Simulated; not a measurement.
# Sb (honeycomb bilayer): band edges against the vacuum level

Aim: where the band edges of Sb (honeycomb bilayer) lie below the vacuum, level by level.

Program: an electronic-structure code. Level of theory: density functionals and G0W0, plane waves, PAW, Coulomb interaction cut off across the vacuum. Results are calculated unless marked as measured.

### 1. Starting point

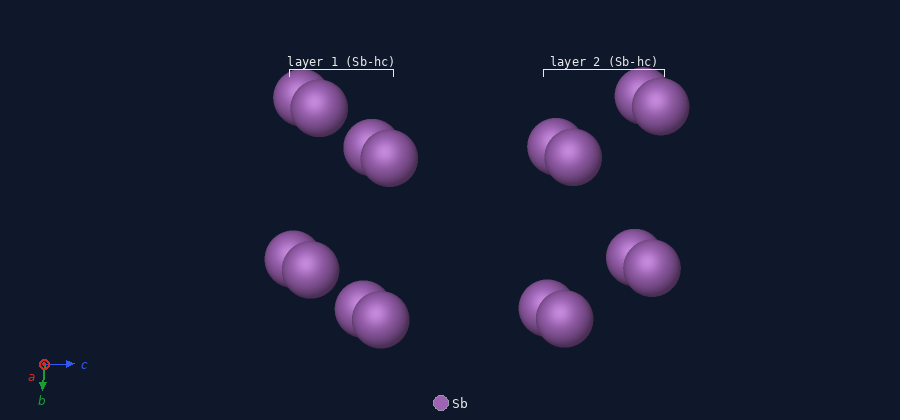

The starting structure, seen from the side, with the c axis across the page (antimony purple). 2×2×1 cells are drawn.

The cell holds 4 atoms: 4 Sb. Its edges and angles: a = 4.010 Å, b = 4.010 Å, c = 37.400 Å, α = 90.0°, β = 90.0°, γ = 120.0°. Regions: layer 1 (Sb-hc), 2 atoms (2 Sb); layer 2 (Sb-hc), 2 atoms (2 Sb). Vacuum lies along c.

The structure was relaxed with PBEsol-D3(BJ). In the band run's own cell and settings the largest force is 0.07 eV/Å. The runs that relaxed it are not among those shown. Spin-orbit coupling is left out unless a step names it. The Coulomb interaction is cut off across the vacuum.

### 2. PBEsol, 6×6×1 mesh

Levels along a band path, at the cheap level, show where the edges lie and whether the meshes to come will hold them.

This step: DFT, PBEsol, plane waves, PAW; PAW set soft_1.

The input, input.yaml:

```yaml
crystal:
  lattice:
    - [4.0103421423, 0.0, 0.0]
    - [-2.0051710711, 3.4730581731, 0.0]
    - [0.0, 0.0, 37.4]
  atoms:
    - { symbol: Sb, position: [0.3333333333, 0.6666666667, 0.4487071665] }
    - { symbol: Sb, position: [0.6666666667, 0.3333333333, 0.4047697972] }
    - { symbol: Sb, position: [0.6666666667, 0.3333333333, 0.5952302028] }
    - { symbol: Sb, position: [0.3333333333, 0.6666666667, 0.5512928335] }
  periodic: [true, true, false]
kpoints:
  mp_grid: { grid: [6, 6, 1] }
  band_path:
    path:
      - [0, 0, 0]
      - [0.5, 0, 0]
      - [0.3333333333333, 0.3333333333333, 0]
      - [0, 0, 0]
    npoints: 10
hamiltonian:
  xc: pbesol
  pseudopotentials: { kind: paw, paw: { folder: soft_1 }, xc_functional: pbe }
scf:
  occupations: { method: fermi_dirac, width: 0.02 }
  n_extra_bands: 5
output:
  eigenvalues: true
  forces: true
  stress: true
  write_density: true
  write_potential: true
  elf: true
  volumetric_format: npy
```

Run with:

```sh
dft run input.yaml --threads 4 --pin off --max-ram 17510MiB --backend cpu --events-out ev --progress --plain --runs-dir out
```

Numbers of over 12 decimals in the logs are rounded to 6 here.

Log:

```text
scf.n_extra_bands = 5 over 30 filled bands (N_el = 60.0): the run solves 35 bands
Engine: dft, aarch64-unknown-linux-gnu
Pseudopotentials: kind: paw
Pseudopotential: Sb, paw, valence charge 15, recommended cutoff 420 eV (normal), soft_1/Sb.paw
Functional definition: PBEsol
  exchange = pbesol_x
  correlation = pbesol_c
Crystal: 4 atoms, lattice volume = 520.913 Å³
Basis set: ecut = 420 eV, 10229 PW (Γ), exchange–correlation on 54×54×500 points (8 copies of the dense FFT grid, shifted against one another)
Bands: 35, of which v1, the nominal top of the filled ones, is band 30 counted from 1 (29 counted from 0)
Symmetry: 12 space group operations
Space group: P-6m2 (ITA 187), of the structure as read, at distance tolerance 8.0e-5 Å
k-points: 7 of 36 (time reversal used)
Non-local potential: Sb, projectors of the file, l = 0: 2, l = 1: 2, l = 2: 2, l = 3: 1
PAW form: soft (Blöchl's): semilocal exchange-correlation on the pseudo side does not see the compensation charge
PAW frozen core: Sb, regenerated for the run's functional, and the local potential with it (the file was generated under x = pbe(κ = 0.804, μ = 0.219515), c = pbe(β = 0.066725))
PAW one-centre angular grid: Sb, 590 points (default); XC on 64 Gauss nodes
Initial density: superposition of atomic densities (neutral atoms: chi_scale 0, normalization atom)
Initial wavefunctions: pseudopotential atomic-orbital guess
Functional: x = pbesol(κ = 0.804, μ = 0.123457), c = pbesol(β = 0.046)
iter 1 solved again at ethr=8.55e-4 eV; its pass at ethr=3.10e-3 eV (dr2=5.13e-1 eV) is discarded
SCF iter   1: F=—  HF=-25631.977945 eV  |F-HF|=—  |Δ(HF+E_count)|=         —  Δρ=9.46e-3  dr2=5.16e-1  ethr=8.55e-4  ⟨swp⟩=1.9  Hψ=1868  notcnv=0
preconditioner: auto → Resta (q_TF=auto, 1.903 Å⁻¹)  ε∞=2.0  [insulator: Δε(μ)=0.852 eV  Ē_g=7.301 eV  σ=0.020 eV  W_gap=1.00  n_scr=64 (ndim 8)  ℏωp=7.3 eV  f_vac=0.693  D(μ)=0.00/eV (n_scr^D=0)  ε∞_Penn≈2.0  vacuum switching on, ρ_ref=3.9e-3 e/Å³]
SCF iter   2: F=—  HF=-25631.886128 eV  |F-HF|=—  |Δ(HF+E_count)|=   9.18e-2  Δρ=4.99e-3  dr2=1.34e-1  ethr=8.55e-4  ⟨swp⟩=2.9  Hψ=347  notcnv=0
SCF iter   3: F=—  HF=-25631.872183 eV  |F-HF|=—  |Δ(HF+E_count)|=   1.39e-2  Δρ=1.25e-3  dr2=8.90e-2  ethr=2.23e-4  ⟨swp⟩=4.4  Hψ=504  notcnv=0
SCF iter   4: F=—  HF=-25631.863260 eV  |F-HF|=—  |Δ(HF+E_count)|=   8.92e-3  Δρ=5.78e-4  dr2=3.67e-3  ethr=1.48e-4  ⟨swp⟩=3.4  Hψ=354  notcnv=0
SCF iter   5: F=—  HF=-25631.863354 eV  |F-HF|=—  |Δ(HF+E_count)|=   9.34e-5  Δρ=1.55e-4  dr2=1.25e-4  ethr=6.12e-6  ⟨swp⟩=2.7  Hψ=366  notcnv=0
SCF iter   6: F=—  HF=-25631.863485 eV  |F-HF|=—  |Δ(HF+E_count)|=   1.31e-4  Δρ=3.02e-5  dr2=1.17e-5  ethr=2.08e-7  ⟨swp⟩=3.1  Hψ=425  notcnv=0
SCF iter   7: F=—  HF=-25631.863469 eV  |F-HF|=—  |Δ(HF+E_count)|=   1.53e-5  Δρ=7.75e-6  dr2=4.82e-7  ethr=1.95e-8  ⟨swp⟩=3.0  Hψ=415  notcnv=0
SCF iter   8: F=-25631.863470 eV  HF=-25631.863470 eV  |F-HF|=1.19e-8  |Δ(HF+E_count)|=   1.12e-6  Δρ=9.13e-7  dr2=7.39e-9  ethr=1.67e-10  ⟨swp⟩=18.3  Hψ=2470  notcnv=0
SCF 1 converged in 8 iterations: F = -25631.863470 eV  dr2 = 7.39e-9
[...]
NSCF: frozen V_eff on 31 k-points
SCF converged after 8 iterations
Free energy (F): -25631.863470 eV
Harris-Foulkes:  -25631.863470 eV  (|F-HF|=1.19e-8)
Internal energy: -25631.863470 eV  (E = F + TS)
E sigma→0 (E₀):  -25631.863470 eV
Fermi energy:    -4.315382 eV
--- Per-component energies (eV) ---
  E_band       = -1518.215050
  E_kinetic    = 652.880173
  E_local      = -148149.536991  (includes V_loc(G=0)·N_el)
  E_nonlocal   = 1565.994818
  E_hartree    = 73101.842733
  E_xc         = -391.781526
  E_vxc        = -361.577906  (∫ρ·V_xc dr)
  E_paw        = -17871.073372  (= ΣΔE_a)
  E_vpaw       = -1429.666582  (= ΣTr[D̂ρ^β])
  E_aug_tail   = 0.000524  (compensation charges beyond the density's cutoff)
  E_ewald      = 65458.482750
  E_core_change = 1.327420  (= ΣΔE_core)
  E_smearing   = -0.000000  (= −TS)
  E_closure    = 0.000000  (closes the sum)
  Σ components = -25631.863470   (vs F -25631.863470, Δ=0.00e0)
--- Forces (eV/Å), atoms counted from 1 ---
  atom   1  Sb     0.00000000    -0.00000000    -0.06686307
  atom   2  Sb    -0.00000000     0.00000000    -0.07185609
  atom   3  Sb     0.00000000     0.00000000     0.07185609
  atom   4  Sb     0.00000000    -0.00000000     0.06686307
  max |Σ_I F_I| component: 9.25e-17 eV/Å
--- 2D stress c σ (N/m, compression-positive) ---
        1.242897      -0.000000       0.000000
        0.000000       1.242897       0.000000
        0.000000       0.000000       0.000000
  P = ½ c Tr σ = 1.2429 N/m
--- Band table (eV; the first three rows and the last of 7) ---
  k-point 0: bands = [... 26 lower, -4.7325, -4.7325, -4.6582, -4.6582, -3.0935, -2.6086, -1.9601, -1.9601, ... 1 higher]
  k-point 1: bands = [... 26 lower, -6.0811, -5.3448, -5.2711, -4.8381, -3.1264, -2.8016, -1.4910, -1.4347, ... 1 higher]
  k-point 2: bands = [... 26 lower, -6.1974, -6.1414, -6.0683, -5.3929, -3.9510, -3.2320, -2.0862, -1.3666, ... 1 higher]
  k-point 6: bands = [... 26 lower, -7.3253, -6.8899, -6.6992, -6.3364, -3.8609, -3.2821, -1.7860, -1.7309, ... 1 higher]
```

Elapsed: 7.5 s, on 4 threads of Arm Neoverse V2, shared host; peak memory 0.93 GiB.

This step gave:

```
filled bands                    : 30
gap                             : 0.7071 eV
valence top at                  : Γ
conduction bottom at            : k = (0.000, 0.333, 0.000)
least direct gap                : 1.236 eV
cell height                     : 37.40 Å
thickness between outer atoms   : 7.123 Å
ionisation potential (top face) : 4.658 eV
electron affinity (top face)    : 3.951 eV
```

The gap is indirect, with the least direct gap 0.53 eV higher.

The planar mean of the electrostatic potential energy oscillates, so the rows of the table below give means over windows of 2 Å about each position, cut where the curve ends. Its maxima inside the range that stand out by 2 % of the span (Å: eV): -2.7: -10.4, 0.0: -0.624, 2.7: -10.4. Its minima: -3.4: -12.4, -1.9: -12.4, 1.9: -12.4, 3.4: -12.4.

Table of planar mean of the electrostatic potential energy by height above the sheet's middle; means over each step:

```
height above the sheet's middle (Å)  planar mean of the electrostatic potential energy (eV)
                                -10                                                 -1.8e-5
                                 -8                                                -0.00126
                                 -6                                                  -0.206
                                 -4                                                   -8.20
                                 -2                                                   -10.4
                                  0                                                   -1.64
                                  2                                                   -10.4
                                  4                                                   -8.20
                                  6                                                  -0.206
                                  8                                                -0.00126
                                 10                                                 -1.8e-5
```

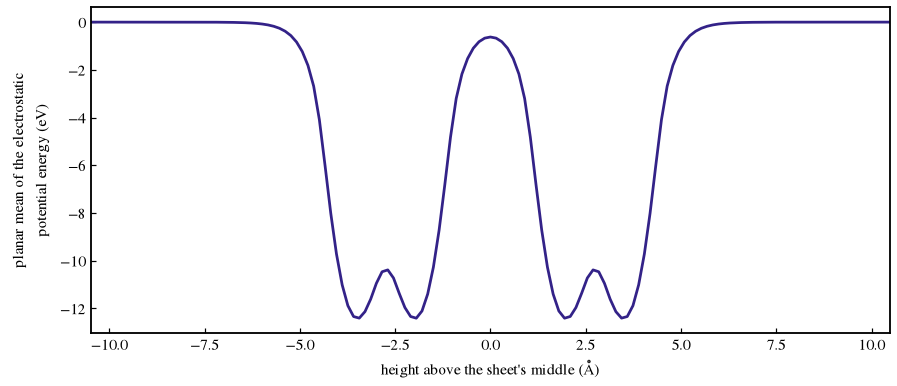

Planar mean of the electrostatic potential energy against height above the sheet's middle.

### 3. HSE06, 3×3×1 mesh

HSE06 mixes in a quarter of exact exchange at short range. Exchange couples all pairs of k points, which makes a full band path dear, so levels are read on the mesh and at chosen points.

This step: DFT, HSE06, plane waves, PAW; PAW set soft_1.

The input, input.yaml:

```yaml
crystal:
  lattice:
    - [4.0103421423, 0.0, 0.0]
    - [-2.0051710711, 3.4730581731, 0.0]
    - [0.0, 0.0, 37.4]
  atoms:
    - { symbol: Sb, position: [0.3333333333, 0.6666666667, 0.4487071665] }
    - { symbol: Sb, position: [0.6666666667, 0.3333333333, 0.4047697972] }
    - { symbol: Sb, position: [0.6666666667, 0.3333333333, 0.5952302028] }
    - { symbol: Sb, position: [0.3333333333, 0.6666666667, 0.5512928335] }
  periodic: [true, true, false]
kpoints:
  mp_grid: { grid: [3, 3, 1] }
  band_path:
    path:
      - [0.0, 0.0, 0.0]
      - [0.5, 0.0, 0.0]
      - [0.3333333333, 0.3333333333, 0.0]
      - [0.0, 0.3333333333, 0.0]
      - [0.25, 0.0, 0.0]
    npoints: 1
hamiltonian:
  xc: hse06
  pseudopotentials: { kind: paw, paw: { folder: soft_1 } }
scf:
  occupations: { method: fixed }
  n_extra_bands: 5
output:
  eigenvalues: true
```

Log:

```text
[...]
davidson cushion auto → on  (no smearing: the cushion is to keep the highest requested band from converging to the state above it; pin scf.eigensolver.cushion to override)
Crystal: 4 atoms, lattice volume = 520.913 Å³
Basis set: ecut = 420 eV, 10229 PW (Γ)
Bands: 35, of which v1, the nominal top of the filled ones, is band 30 counted from 1 (29 counted from 0)
[... 1 set-up line left out ...]
[...]
k-points: 3 of 9 (time reversal used)
[...]
SCF iter   5: F=—  HF=-25936.983360 eV  |F-HF|=—  |Δ(HF+E_count)|=   6.33e-3  Δρ=6.74e-4  dr2=9.14e-4  ethr=1.20e-6  ⟨swp⟩=4.7  Hψ=592  notcnv=0
eigensolver tolerance schedule calibrated: the retry pair's looser diagonalisation under-reported the residual by θ = 0.21 (0.10/decade); ethr = c·dr2/N_el runs at the constant in force after the calibration composes with the one it found (an armed cap, an earlier calibration), c = 9.4e-2
[...]
SCF 3 converged in 3 iterations: F = -25954.057648 eV  dr2 = 5.01e-8
hybrid outer 2: dexx = +9.562e-7 eV, tail = 1.29e-7 eV, Δε = 2.79e-3 eV (about 1.99e-4 eV left of the loop's levels)
NSCF: frozen V_eff on 5 k-points
hybrid SCF converged: 2 outer / 8 inner (+7 warm-up), last move |dexx| = 9.56e-7 eV, tail = 1.29e-7 eV
Stability not checked: this state was not tested for a lower state beside it, because the functional holds exact exchange (a hybrid, or Hartree-Fock), whose exchange loop this test does not read (fock_operator; see scf.lower_state_search)
Free energy (F): -25954.057649 eV
Frozen-core exchange: fock
[...]
Internal energy: -25954.057649 eV  (E = F + TS)
E sigma→0 (E₀):  -25954.057649 eV
Fermi energy:    -4.858664 eV
[...]
--- Band table (eV) ---
  k-point 0: bands = [... 26 lower, -4.9375, -4.9375, -4.8587, -4.8587, -2.4666, -1.9670, -1.4787, -1.4787, ... 1 higher]
  k-point 1: bands = [... 26 lower, -6.4684, -6.4607, -6.3830, -5.5414, -3.5473, -2.7994, -1.5724, -0.8461, ... 1 higher]
  k-point 2: bands = [... 26 lower, -7.7339, -7.2272, -7.0385, -6.5920, -3.4908, -2.8734, -1.2933, -1.2113, ... 1 higher]
  the weakly bound empty levels are not read free of the cell's end (exact_exchange)
```

Run time: 61 s. Hardware: 4 threads; peak memory 5 GiB; 3.8 min of CPU time.

Numbers from this step:

```
gap                             : 1.311 eV
valence top at                  : Γ
conduction bottom at            : k = (0.000, 0.333, 0.000)
least direct gap                : 1.790 eV
cell height                     : 37.40 Å
thickness between outer atoms   : 7.123 Å
ionisation potential (top face) : 4.859 eV
electron affinity (top face)    : 3.547 eV
exact-exchange fraction         : 0.25
```

The gap stands +0.60 eV against PBEsol.

### 4. G0W0@PBEsol, 340 bands, 6×6×1 mesh

G0W0 replaces the xc potential by the self-energy, built once from these orbitals. Only a window of levels is corrected, while the sums run over the empty bands that the input names. This step takes PAW set soft_1 files.

This step: G0W0 on PBEsol, plane waves, PAW; PAW set soft_1.

The input, input.yaml:

```yaml
crystal:
  lattice:
    - [4.0103421423, 0.0, 0.0]
    - [-2.0051710711, 3.4730581731, 0.0]
    - [0.0, 0.0, 37.4]
  atoms:
    - { symbol: Sb, position: [0.3333333333, 0.6666666667, 0.4487071665] }
    - { symbol: Sb, position: [0.6666666667, 0.3333333333, 0.4047697972] }
    - { symbol: Sb, position: [0.6666666667, 0.3333333333, 0.5952302028] }
    - { symbol: Sb, position: [0.3333333333, 0.6666666667, 0.5512928335] }
  periodic: [true, true, false]
kpoints:
  mp_grid: { grid: [6, 6, 1] }
hamiltonian:
  xc: pbesol
  pseudopotentials: { kind: paw, paw: { folder: soft_1 }, xc_functional: pbe }
scf:
  occupations: { method: fixed }
gw:
  n_empty_bands: 310
  ecut_chi: 41
  qp_bands: [v2, c2]
  qp_kpoints: band_edges
  screening: { model: contour_deformation }
```

Log:

```text
[...]
Crystal: 4 atoms, lattice volume = 520.913 Å³
Basis set: ecut = 420 eV, 10229 PW (Γ)
Bands: 36, of which v1, the nominal top of the filled ones, is band 30 counted from 1 (29 counted from 0)
[... 1 set-up line left out ...]
[...]
k-points: 7 of 36 (time reversal used)
[...]
1    32     -2.8017    -8.5374    -3.1992   -12.3479  0.7321    -2.1761    -2.1903  root
[...]
6    29     -6.6992   -14.4415     1.7966   -12.4992  0.6890    -6.8455    -6.8448  root
     6    30     -6.3365   -14.4058     1.4709   -12.8470  0.7101    -6.4247    -6.4244  root
     6    31     -3.8610    -6.8157    -2.8660   -10.0578  0.7408    -3.4809    -3.4849  root
     6    32     -3.2822    -7.2479    -3.0494   -10.7493  0.7304    -2.8231    -2.8303  root
[key lines of the parts left out:]
SCF converged after 8 iterations
Free energy (F): -25631.863450 eV
Fermi energy:    -4.658253 eV
```

Run time: 2.8 min. Hardware: 4 threads; peak memory 3.9 GiB; 11 min of CPU time.

This step gave:

```
bands summed                                 : 340
plane waves in the screening matrix          : 303
G0W0 gap on the mesh                         : 1.078 eV
k of the valence top                         : 0, 0, 0
k of the conduction bottom                   : 0, 0.3333, 0
starting gap on the mesh                     : 0.7071 eV
least direct G0W0 gap on the computed points : 1.922 eV
```

The gap on the mesh goes from 0.71 eV to 1.08 eV, a correction of +0.37 eV. Between the two edge states, bare exchange in place of the xc potential would open the gap by 4.04 eV, and correlation takes back 3.67 eV.

### 5. G0W0@PBEsol, 798 bands, 6×6×1 mesh

Bands and screening cutoff are moved together, since each hides the error of the other.

input.yaml, as its differences from that of step 4:

```diff
@@ -18,5 +18,6 @@
   occupations: { method: fixed }
+  convergence: { dr2_threshold: 1.0e-10 }
 gw:
-  n_empty_bands: 310
-  ecut_chi: 41
+  n_empty_bands: 768
+  ecut_chi: 75.0
   qp_bands: [v2, c2]
```

Log:

```text
[...]
Crystal: 4 atoms, lattice volume = 520.913 Å³
Basis set: ecut = 420 eV, 10229 PW (Γ)
Bands: 36, of which v1, the nominal top of the filled ones, is band 30 counted from 1 (29 counted from 0)
[... 1 set-up line left out ...]
[...]
k-points: 7 of 36 (time reversal used)
[...]
1    32     -2.8015    -8.5373    -3.4418   -12.3479  0.7304    -2.4277    -2.4328  root
[...]
6    29     -6.6991   -14.4415     1.5382   -12.4992  0.6884    -7.1107    -7.1031  root
     6    30     -6.3364   -14.4058     1.1920   -12.8470  0.7078    -6.7076    -6.7032  root
     6    31     -3.8608    -6.8158    -3.0278   -10.0578  0.7397    -3.6454    -3.6466  root
     6    32     -3.2821    -7.2479    -3.2336   -10.7493  0.7285    -3.0122    -3.0143  root
[key lines of the parts left out:]
SCF converged after 11 iterations
Free energy (F): -25631.863450 eV
Fermi energy:    -4.658082 eV
```

The job ended after 18 min (4 threads; peak memory 11 GiB).

This step gave:

| Item | Value |
| --- | --- |
| bands summed | 798 |
| plane waves in the screening matrix | 755 |
| G0W0 gap on the mesh | 1.248 eV |
| k of the valence top | 0, 0, 0 |
| k of the conduction bottom | 0, 0.3333, 0 |
| starting gap on the mesh | 0.7072 eV |
| least direct G0W0 gap on the computed points | 2.022 eV |

Against the run with 6×6×1 mesh, 310 empty bands, screening to 41 eV, PAW set soft_1 files, the gap moves by +0.17 eV.

### 6. Edges on one scale

Energies in eV below the vacuum level of the top face. Times are wall times on 4 threads of Arm Neoverse V2, shared host, good to a factor of about two.

```
                 level   mesh  ionisation potential  electron affinity  difference     time
                PBEsol  6×6×1                  4.66               3.95        0.71    7.5 s
                 HSE06  3×3×1                  4.86               3.55        1.31     61 s
G0W0@PBEsol, 340 bands  6×6×1                  4.59               3.52        1.08  2.8 min
G0W0@PBEsol, 798 bands  6×6×1                  4.96               3.71        1.25   18 min
```

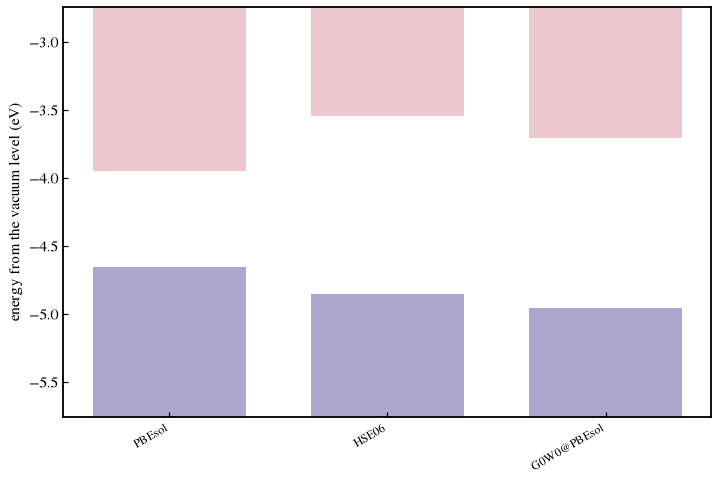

Valence (lower) and conduction (upper) bands against the vacuum level.

### 7. Outcome

| Property | Result |
| --- | --- |
| PBEsol | IP 4.66 eV, EA 3.95 eV |
| HSE06 | IP 4.86 eV, EA 3.55 eV |
| G0W0@PBEsol, 798 bands (short of the band limit) | IP 4.96 eV, EA 3.71 eV |
| estimated G0W0 limit | IP 5.23 eV, EA 3.85 eV |
| known limits | not at the basis limit; coarse mesh for a sheet; no spin-orbit coupling |

**Reading.** From 340 to 798 bands the ionisation potential grows by +0.36 eV while the gap changes by +0.17 eV. A line in one over the bands estimates limits of 5.23 eV and 3.85 eV. Against PBEsol, G0W0 at that limit moves the valence edge by −0.57 eV and the conduction edge by +0.10 eV. Absolute G0W0 levels, the valence edge above all, usually converge more slowly with bands than the gap, and all values hold for this one mesh. The mesh in the plane is coarse for a sheet; gap and any exciton binding can still move on denser ones. The many-body steps are scalar-relativistic: spin-orbit coupling is not in them.

[Paths, hosts, dates, memory and timing lines, banners, echoed tables and standing remarks are left out of the program output.]

[Logs are printed without paths, hosts, clocks, repeated set-up lines and the standing remarks that a program may print on its own settings, such as how far it seeks lower states.]

[Runs of the session that timed out or met a known fault of the program may be left out.]

[Cells called generated may have been cut or substituted from an entry of the Crystallography Open Database or the Materials Project.]

[Hosts, paths, dates, database ids (printed as entryN), source tags and the programs' standing remarks are cut or masked in the printed files.]
